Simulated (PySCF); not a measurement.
# One shape, several levels: C2H6 (ethane)

We compute a comparison of 3 runs (B3LYP/pcseg-0, B3LYP/pcseg-1, B3LYP/pcseg-2) of C2H6 (ethane). The job is set up through a Python script.

Program for the calculation: PySCF 2.14.0.

### 1 Starting point

The species is C2H6 (8 atoms), meant as a singlet with charge 0. SMILES: `CC`. Geometry: relaxed at PBE0-D4/def2-TZVP.

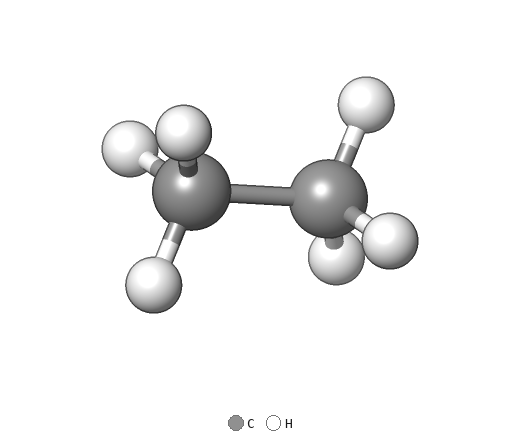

The structure, seen from a chosen angle (carbon grey, hydrogen white).

### 2 The polarisability at B3LYP/pcseg-0 (run 1)

calc.py reads:

```python
import numpy
from pyscf import gto, dft
from pyscf.prop.polarizability import rks

mol = gto.M(
    atom='''
C       -0.326800       0.132200      -0.672500
C        0.326800      -0.132200       0.672500
H        0.070500      -0.529600      -1.445900
H       -1.407100      -0.025700      -0.629000
H       -0.158600       1.160200      -1.002400
H       -0.070400       0.529600       1.445900
H        1.407100       0.025600       0.628900
H        0.158500      -1.160100       1.002500
''',
    basis='pcseg-0',
    max_memory=1860,
    charge=0,
    verbose=3,
)

calc0 = dft.RKS(mol)
calc0.xc = 'b3lyp'
calc0.grids.level = 4
calc0.conv_tol = 1e-10
calc0.kernel()
if not calc0.converged:
    calc0 = calc0.newton().run(calc0.mo_coeff, calc0.mo_occ)

etot = calc0.e_tot
print('E = %.10f Eh' % etot)
pol = rks.Polarizability(calc0)
alpha = pol.polarizability()
print('isotropic polarizability %.4f bohr^3' % (numpy.trace(alpha) / 3))
alpha_w = pol.polarizability_with_freq(freq=0.0774)
```

The run is started by

```bash
$ OMP_NUM_THREADS=1 python calc.py
```

Log:

```text
converged SCF energy = -79.6288894731067
E = -79.6288894731 Eh
isotropic polarizability 21.2568 bohr^3
```

Run time: 23 s. Hardware: 1 thread of Arm Neoverse V1, shared host; peak memory 0.25 GiB.

### 3 The polarisability at B3LYP/pcseg-1 (run 2)

job.py reads:

```python
import numpy
from pyscf import gto, dft
from pyscf.prop.polarizability import rks

system = gto.M(
    atom='''
C     -0.617562     0.249822    -1.270841
C      0.617562    -0.249822     1.270841
H      0.133226    -1.000799    -2.732355
H     -2.659034    -0.048566    -1.188638
H     -0.299711     2.192460    -1.894261
H     -0.133037     1.000799     2.732355
H      2.659034     0.048377     1.188449
H      0.299522    -2.192271     1.894450
''',
    unit='bohr',
    verbose=4,
    basis='pcseg-1',
    charge=0,
    max_memory=1860,
)

calc0 = dft.RKS(system, xc='b3lyp')
calc0.conv_tol = 1e-10
calc0.grids.level = 4
calc0.kernel()
if not calc0.converged:
    calc0 = calc0.newton().run(calc0.mo_coeff, calc0.mo_occ)

energy = calc0.e_tot
print(f'total energy: {energy:.8f} hartree')
pol = rks.Polarizability(calc0)
alpha = pol.polarizability()
print('isotropic polarizability %.4f bohr^3' % (numpy.trace(alpha) / 3))
alpha_w = pol.polarizability_with_freq(freq=0.0774)
```

The run is started by

```bash
$ OMP_NUM_THREADS=1 python job.py
```

Log:

```text
PySCF version 2.14.0

[... 70 lines left out ...]
converged SCF energy = -79.8168193433068
total energy: -79.81681934 hartree
[... 2 lines left out ...]
isotropic polarizability 24.3127 bohr^3
```

Run time: 98 s. Hardware: 1 thread of Arm Neoverse V1, shared host; peak memory 0.35 GiB.

### 4 The response to a field at B3LYP/pcseg-2 (run 3)

run.py reads:

```python
import numpy
from pyscf import gto, dft
from pyscf.prop.polarizability import rks

system = gto.M(
    atom='''
C   -0.326800   0.132200  -0.672500
C    0.326800  -0.132200   0.672500
H    0.070500  -0.529600  -1.445900
H   -1.407100  -0.025700  -0.629000
H   -0.158600   1.160200  -1.002400
H   -0.070400   0.529600   1.445900
H    1.407100   0.025600   0.628900
H    0.158500  -1.160100   1.002500
''',
    spin=0,
    basis='pcseg-2',
    verbose=4,
    max_memory=1860,
)

ks = dft.RKS(system)
ks.xc = 'b3lyp'
ks.conv_tol = 1e-10
ks.grids.level = 4
ks.kernel()
if not ks.converged:
    ks = ks.newton().run(ks.mo_coeff, ks.mo_occ)

e_tot = ks.e_tot
print('Final energy', e_tot)
pol = rks.Polarizability(ks)
alpha = pol.polarizability()
print('isotropic polarizability %.4f bohr^3' % (numpy.trace(alpha) / 3))
alpha_w = pol.polarizability_with_freq(freq=0.0774)
```

The run is started by

```bash
$ OMP_NUM_THREADS=1 python run.py
```

Log:

```text
PySCF version 2.14.0

[... 70 lines left out ...]
converged SCF energy = -79.8667080229144
Final energy -79.86670802291437
[... 2 lines left out ...]
isotropic polarizability 27.5812 bohr^3
```

Wall time 9.9 min (1 thread of Arm Neoverse V1, shared host); peak memory 1 GiB.

### 5 All runs side by side

```
run          level  energy (Eh)  dipole moment (D)  HOMO energy (eV)  LUMO energy (eV)  wall time
  1  B3LYP/pcseg-0   -79.628889               0.00             -9.43              2.18       23 s
  2  B3LYP/pcseg-1   -79.816819               0.00             -9.38              1.38       98 s
  3  B3LYP/pcseg-2   -79.866708               0.00             -9.39              0.47    9.9 min
```

### 6 Results

| quantity | value |
| --- | --- |
| run 3: total energy | -79.86671 Eh |
| run 3: dipole moment | 0.00 D |
| run 3: HOMO energy | -9.39 eV |
| run 3: LUMO energy | 0.47 eV |
| run 3: HOMO–LUMO gap | 9.85 eV |
| run 3: mean static polarisability | 27.6 bohr³ |
| run 3: mean polarisability at ω = 0.0774 Eh | 28.2 bohr³ |

The HOMO–LUMO gap runs from 9.85 eV (B3LYP/pcseg-2) to 11.61 eV (B3LYP/pcseg-0). All runs together took 12 min, the longest 9.9 min.
